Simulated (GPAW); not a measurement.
## Calculation of the molecule and its ions of AlSiH$_{4}$F (part 1 of 2)

The run: calculation of the molecule and its ions of AlSiH$_{4}$F, SMILES [F][AlH][SiH3]. Method and program: PBE/plane waves, dispersion D4, scalar-relativistic datasets (GPAW 26.7.0).

The geometry comes from this level: GFN2-xTB.

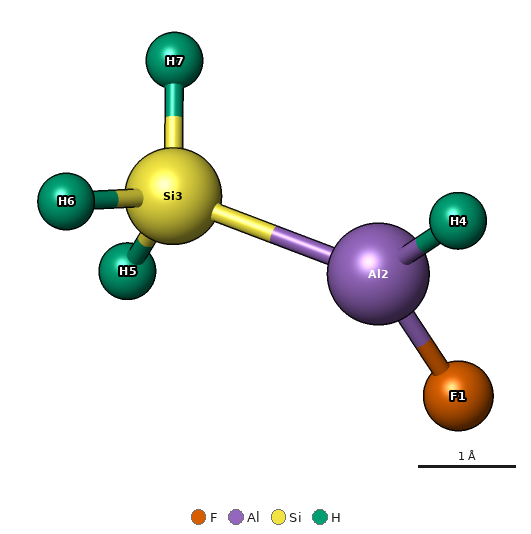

The structure as given in the input (ball-and-stick view, seen at a tilt; atoms are numbered from 1 in the order of the input). Sticks mark near contacts.

Key numbers

```json
{"quantity": "outcome", "value": "converged"}
{"quantity": "ionisation energy", "value": "9.97 eV"}
{"quantity": "hardware", "value": "1 thread of Intel Xeon (Granite Rapids), 12 GiB of memory available, shared host"}
{"quantity": "wall time", "value": "82 s"}
{"quantity": "peak memory", "value": "1.4 GiB"}
```

Remarks

Settings chosen away from the usual ones: setups set to {"F": "v2"}.

Input file (AlFH4Si.py)
```python
from ase.calculators.mixing import SumCalculator
from ase.io import read
from dftd4.ase import DFTD4
from gpaw import GPAW, PW

# Set up the molecule
atoms = read('AlFH4Si.xyz')
atoms.center(vacuum=5.0)

energies = {}
for name, charge, unpaired in [('neutral', 0, 0), ('oxidised', 1, 1), ('reduced', -1, 1)]:
    atoms.set_initial_magnetic_moments([unpaired / len(atoms)] * len(atoms))
    calc = GPAW(mode=PW(400),
                xc='PBE',
                charge=charge,
                occupations={'name': 'fermi-dirac', 'width': 0.0, 'fixmagmom': unpaired > 0},
                maxiter=80,
                setups={'F': 'v2'},
                symmetry='off',
                txt='-')
    atoms.calc = SumCalculator([DFTD4(method='PBE'), calc])
    energies[name] = atoms.get_potential_energy()
    print(f'{name:10} {energies[name]:12.5f} eV')

ip = energies['oxidised'] - energies['neutral']
print(f'Vertical IP: {ip:.3f} eV')
ea = energies['neutral'] - energies['reduced']
print(f'Vertical EA = {ea:.3f} eV')
```

File AlFH4Si.xyz
```
7

F     -1.302290    -2.288410     0.375030
Al    -0.138320    -1.161960     0.708420
Si     0.138620     0.903370    -0.508270
H      0.714140    -1.676880     1.898220
H     -0.865110     1.042700    -1.588720
H      0.006590     2.135080     0.296180
H      1.446370     1.046100    -1.180870
```

Launch command:
```bash
OMP_NUM_THREADS=1 python AlFH4Si.py
```

Log
```
__  _  _
 | _ |_)|_||  |
 |__||  | ||/\| - 26.7.0

units:  Angstrom and eV
cores:  1
OpenMP: False

Versions:
  Python: 3.12.14
  ASE:    3.29.0
  Numpy:  2.5.5
  Scipy:  1.18.1
  Libxc:  7.0.0

        _gpaw.cpython-312-x86_64-linux-gnu.so

Input parameters:
  mode=PW(ecut=400.0),
  charge=0.0,
  maxiter=80,
  occupations=Occupations(name='fermi-dirac', width=0.0, fixmagmom=False),
  setups={'F': 'v2'},
  symmetry=Symmetry(point_group=False, time_reversal=False),
  xc=XC(name='PBE')

Diagonalizing LCAO Hamiltonian
Converting LCAO to pw mode
          .------------------------------.
         /|                              |
        / |                              |
       /  |                              |
      /   |                              |
     /    |                              |
    /     |                              |
   /      |                              |
  /       |                              |
 *        |                              |
 |        |                              |
 |        |           H                  |
 |        |           H                  |
 |        |         AlSi                 |
 |        |     F  H     H               |
 |        |                              |
 |        |                              |
 |        .------------------------------.
 |       /                              /
 |      /                              /
 |     /                              /
 |    /                              /
 |   /                              /
 |  /                              /
 | /                              /
 |/                              /
 *------------------------------*

Atoms  # Å, Bohr magnetons
|   | symbol |        x |        y |        z |    initial magnetic moments |
|---|--------|----------|----------|----------|-----------------------------|
| 0 |      F | 5.000000 | 5.000000 | 6.963750 | ( 0.0000,  0.0000,  0.0000) |
| 1 |     Al | 6.163970 | 6.126450 | 7.297140 | ( 0.0000,  0.0000,  0.0000) |
| 2 |     Si | 6.440910 | 8.191780 | 6.080450 | ( 0.0000,  0.0000,  0.0000) |
| 3 |      H | 7.016430 | 5.611530 | 8.486940 | ( 0.0000,  0.0000,  0.0000) |
| 4 |      H | 5.437180 | 8.331110 | 5.000000 | ( 0.0000,  0.0000,  0.0000) |
| 5 |      H | 6.308880 | 9.423490 | 6.884900 | ( 0.0000,  0.0000,  0.0000) |
| 6 |      H | 7.748660 | 8.334510 | 5.407850 | ( 0.0000,  0.0000,  0.0000) |

Unit cell  # Å
| periodic |         x |         y |         z |   lengths |    angles |
|----------|-----------|-----------|-----------|-----------|-----------|
|       no | 12.748660 |  0.000000 |  0.000000 | 12.748660 | 90.000000 |
|       no |  0.000000 | 14.423490 |  0.000000 | 14.423490 | 90.000000 |
|       no |  0.000000 |  0.000000 | 13.486940 | 13.486940 | 90.000000 |

Number of symmetries: 1
Symmetry operations  # r_c * U_cc + t_c -> r_c
|   | kind |            matrix            |
|---|------|------------------------------|
| 0 |  E   |  1, 0, 0,  0, 1, 0,  0, 0, 1 |

BZ-sampling:
  Number of BZ points: 1
  Number of IBZ points: 1

  Monkhorst-Pack size: [1, 1, 1]
  Monkhorst-Pack shift: [0, 0, 0]

K-points  # in reciprocal-cell coordinates
|   |                                coordinates |     weight |
|---|--------------------------------------------|------------|
| 0 | (  0.00000000,   0.00000000,   0.00000000) | 1.00000000 |

Plane wave coefficients: 22505
Cutoff: 400.0 eV

Spin-components: 1 (collinear spins)
Bands:           15
Projectors:      27
Spin-degeneracy: 2
Datatype:        float64

  Storage: CPU
  Wave functions: 5_401_200 bytes (5_401_200 per core)
  Projectors: 12_242_720 bytes (12_242_720 per core)

Parallelization:
  kpt:    1
  domain: 1
  band:   1

Density:
  Valence electrons: 18.0
  Components: 1
  Grid points: [60 70 63]
  Charge: 0.0  # |e|

Potential:
  Grid points: [60 70 63]

species:
  F:
    name:    Fluorine
    Z:       9.0
    valence: 7
    core:    2
    charge:  0.0  # [|e|]
    file:    F.v2.PBE.gz
    compensation charges:
      type: gauss
      rc: 0.19  # [Å]
      lmax: 2
    cutoffs:
      filter: 0.74  # [Å]
      core: 0.75  # [Å]
    projectors
    | kind |    occ | energy [eV] | rcut [Å] |
    |------|--------|-------------|----------|
    |   2s |  2.000 |     -29.899 |    0.635 |
    |   2p |  5.000 |     -11.111 |    0.741 |
    |    s |        |      -2.688 |    0.635 |
    |    p |        |      16.100 |    0.741 |
    |    d |        |       0.000 |    0.741 |

    Using partial waves for F as LCAO basis

  Al:
    name:    Aluminium
    Z:       13.0
    valence: 3
    core:    10
    charge:  0.0  # [|e|]
    file:    Al.PBE.gz
    compensation charges:
      type: gauss
      rc: 0.34  # [Å]
      lmax: 2
    cutoffs:
      filter: 1.91  # [Å]
      core: 2.36  # [Å]
    projectors
    | kind |    occ | energy [eV] | rcut [Å] |
    |------|--------|-------------|----------|
    |   3s |  2.000 |      -7.753 |    1.085 |
    |   3p |  1.000 |      -2.712 |    1.085 |
    |    s |        |      19.459 |    1.085 |
    |    p |        |      24.499 |    1.085 |
    |    d |        |       0.000 |    1.085 |

    Using partial waves for Al as LCAO basis

  Si:
    name:    Silicon
    Z:       14.0
    valence: 4
    core:    10
    charge:  0.0  # [|e|]
    file:    Si.PBE.gz
    compensation charges:
      type: gauss
      rc: 0.33  # [Å]
      lmax: 2
    cutoffs:
      filter: 1.86  # [Å]
      core: 2.06  # [Å]
    projectors
    | kind |    occ | energy [eV] | rcut [Å] |
    |------|--------|-------------|----------|
    |   3s |  2.000 |     -10.812 |    1.058 |
    |   3p |  2.000 |      -4.081 |    1.058 |
    |    s |        |      16.399 |    1.058 |
    |    p |        |      23.130 |    1.058 |
    |    d |        |       0.000 |    1.058 |

    Using partial waves for Si as LCAO basis

  H:
    name:    Hydrogen
    Z:       1.0
    valence: 1
    core:    0
    charge:  0.0  # [|e|]
    file:    H.PBE.gz
    compensation charges:
      type: gauss
      rc: 0.15  # [Å]
      lmax: 2
    cutoffs:
      filter: 0.85  # [Å]
      core: 0.53  # [Å]
    projectors
    | kind |    occ | energy [eV] | rcut [Å] |
    |------|--------|-------------|----------|
    |   1s |  1.000 |      -6.494 |    0.476 |
    |    s |        |      20.717 |    0.476 |
    |    p |        |       0.000 |    0.476 |

    Using partial waves for H as LCAO basis

Reference energy: -17253.889642  # eV

eigensolver:
  PPCG
  Converge bands: occupied
  niter=2

density mixing:
  MSR1-Mixer
  Pratt-step length: 0.05
  Maximum mixing coefficient: 0.75
  Old densities: 10
  SVD Regularization: 0.005
  Good broyden scale: 1.0
  Trust region scale: 1.0
  Backstep threshold: 4.0
  History deletion threshold: 6.0
  Fourier metric: weight=20.0, sigma=0.015

occupation numbers:
  # Zero width

poisson solver:
  ecut: 3200.0  # eV

xc functional:
  name: PBE with 2 nearest neighbor stencil

Initialization done in: 2.231 s

convergence criteria:
- Maximum [total energy] change in last 3 cyles: 0.0005 eV / valence electron
- Maximum integral of absolute [dens]ity change: 0.0001 electrons / valence electron
- Maximum integral of absolute [eigenst]ate change: 4e-08 eV^2 / valence electron
maximum number of iterations: 80

SCF iterations
|iter     |     time |      energy | eigst |  dens |
|---------|----------|-------------|-------|-------|
|iter:   1| 00:00:02 |  -29.363675 | +0.31 |       |
|iter:   2| 00:00:03 |  -28.985129 | -1.38 | -0.63 |
|iter:   3| 00:00:04 |  -27.003364 | -0.51 | -0.66 |
|iter:   4| 00:00:05 |  -26.939952 | -1.93 | -1.18 |
|iter:   5| 00:00:06 |  -26.935330 | -2.28 | -1.72 |
|iter:   6| 00:00:07 |  -26.937136c| -3.78 | -2.05 |
|iter:   7| 00:00:08 |  -26.937367c| -4.93 | -2.58 |
|iter:   8| 00:00:10 |  -26.937370c| -6.06 | -3.39 |
|iter:   9| 00:00:11 |  -26.937370c| -7.08 | -4.07c|
|iter:  10| 00:00:12 |  -26.937370c| -7.43c| -4.60c|

Converged in 10 steps
SCF loop duration: 9.611 s (0.961 s/step)
Energy contributions relative to reference atoms: (reference = -17253.889642)

Energy contributions:
  Kinetic:          36.675889
  Coulomb:         -37.586021
  Zero:              0.561848
  External:          0.000000
  Xc:              -26.589086
  Entropy:           0.000000
  Spinorbit:         0.000000
  ----------------------------
  Free energy:     -26.937370
  Extrapolated:    -26.937370

dipole moment: (0.178995, 0.231103, 0.016663)  # |e|*Ang

Fermi level: -4.590
Eigenvalues  # (at kpt = [0.000, 0.000, 0.000])
| band index |      eig [eV] | occ [0-2] |
|------------|---------------|-----------|
|          0 |       -28.352 |     2.000 |
|          1 |       -13.300 |     2.000 |
|          2 |       -10.911 |     2.000 |
|          3 |        -9.418 |     2.000 |
|          4 |        -9.416 |     2.000 |
|          5 |        -8.621 |     2.000 |
|          6 |        -8.411 |     2.000 |
|          7 |        -8.326 |     2.000 |
|          8 |        -6.717 |     2.000 |
|          9 |        -2.464 |     0.000 |
|         10 |        -1.341 |     0.000 |
|         11 |        -0.675 |     0.000 |
|         12 |        -0.069 |     0.000 |
|         13 |         0.130 |     0.000 |
|         14 |         0.452 |     0.000 |

Gap: 4.253 eV
Transition (v -> c):
  (s=0, k=0, n=8, [0.00, 0.00, 0.00]) -> (s=0, k=0, n=9, [0.00, 0.00, 0.00])
No difference between direct/indirect transitions
vacuum-level: 0.230  # V
neutral       -27.04212 eV
  __  _  _
 | _ |_)|_||  |
 |__||  | ||/\| - 26.7.0

units:  Angstrom and eV
cores:  1
OpenMP: False

Versions:
  Python: 3.12.14
  ASE:    3.29.0
  Numpy:  2.5.5
  Scipy:  1.18.1
  Libxc:  7.0.0

        _gpaw.cpython-312-x86_64-linux-gnu.so

Input parameters:
  mode=PW(ecut=400.0),
  charge=1,
  maxiter=80,
  occupations=Occupations(name='fermi-dirac', width=0.0, fixmagmom=True),
  setups={'F': 'v2'},
  symmetry=Symmetry(point_group=False, time_reversal=False),
  xc=XC(name='PBE')

Diagonalizing LCAO Hamiltonian
Converting LCAO to pw mode
          .------------------------------.
         /|                              |
        / |                              |
       /  |                              |
      /   |                              |
     /    |                              |
    /     |                              |
   /      |                              |
  /       |                              |
 *        |                              |
 |        |                              |
 |        |           H                  |
 |        |           H                  |
 |        |         AlSi                 |
 |        |     F  H     H               |
 |        |                              |
 |        |                              |
 |        .------------------------------.
 |       /                              /
 |      /                              /
 |     /                              /
 |    /                              /
 |   /                              /
 |  /                              /
 | /                              /
 |/                              /
 *------------------------------*

Atoms  # Å, Bohr magnetons
|   | symbol |        x |        y |        z |    initial magnetic moments |
|---|--------|----------|----------|----------|-----------------------------|
| 0 |      F | 5.000000 | 5.000000 | 6.963750 | ( 0.0000,  0.0000,  0.1429) |
| 1 |     Al | 6.163970 | 6.126450 | 7.297140 | ( 0.0000,  0.0000,  0.1429) |
| 2 |     Si | 6.440910 | 8.191780 | 6.080450 | ( 0.0000,  0.0000,  0.1429) |
| 3 |      H | 7.016430 | 5.611530 | 8.486940 | ( 0.0000,  0.0000,  0.1429) |
| 4 |      H | 5.437180 | 8.331110 | 5.000000 | ( 0.0000,  0.0000,  0.1429) |
| 5 |      H | 6.308880 | 9.423490 | 6.884900 | ( 0.0000,  0.0000,  0.1429) |
| 6 |      H | 7.748660 | 8.334510 | 5.407850 | ( 0.0000,  0.0000,  0.1429) |

Unit cell  # Å
| periodic |         x |         y |         z |   lengths |    angles |
|----------|-----------|-----------|-----------|-----------|-----------|
|       no | 12.748660 |  0.000000 |  0.000000 | 12.748660 | 90.000000 |
|       no |  0.000000 | 14.423490 |  0.000000 | 14.423490 | 90.000000 |
|       no |  0.000000 |  0.000000 | 13.486940 | 13.486940 | 90.000000 |

Number of symmetries: 1
Symmetry operations  # r_c * U_cc + t_c -> r_c
|   | kind |            matrix            |
|---|------|------------------------------|
| 0 |  E   |  1, 0, 0,  0, 1, 0,  0, 0, 1 |

BZ-sampling:
  Number of BZ points: 1
  Number of IBZ points: 1

  Monkhorst-Pack size: [1, 1, 1]
  Monkhorst-Pack shift: [0, 0, 0]

K-points  # in reciprocal-cell coordinates
|   |                                coordinates |     weight |
|---|--------------------------------------------|------------|
| 0 | (  0.00000000,   0.00000000,   0.00000000) | 1.00000000 |

Plane wave coefficients: 22505
Cutoff: 400.0 eV

Spin-components: 2 (collinear spins)
Bands:           15
Projectors:      27
Spin-degeneracy: 1
Datatype:        float64

  Storage: CPU
  Wave functions: 10_802_400 bytes (10_802_400 per core)
  Projectors: 12_242_720 bytes (12_242_720 per core)

Parallelization:
  kpt:    1
  domain: 1
  band:   1

Density:
  Valence electrons: 18.0
  Components: 2
  Grid points: [60 70 63]
  Charge: 1.0  # |e|

Potential:
  Grid points: [60 70 63]
```
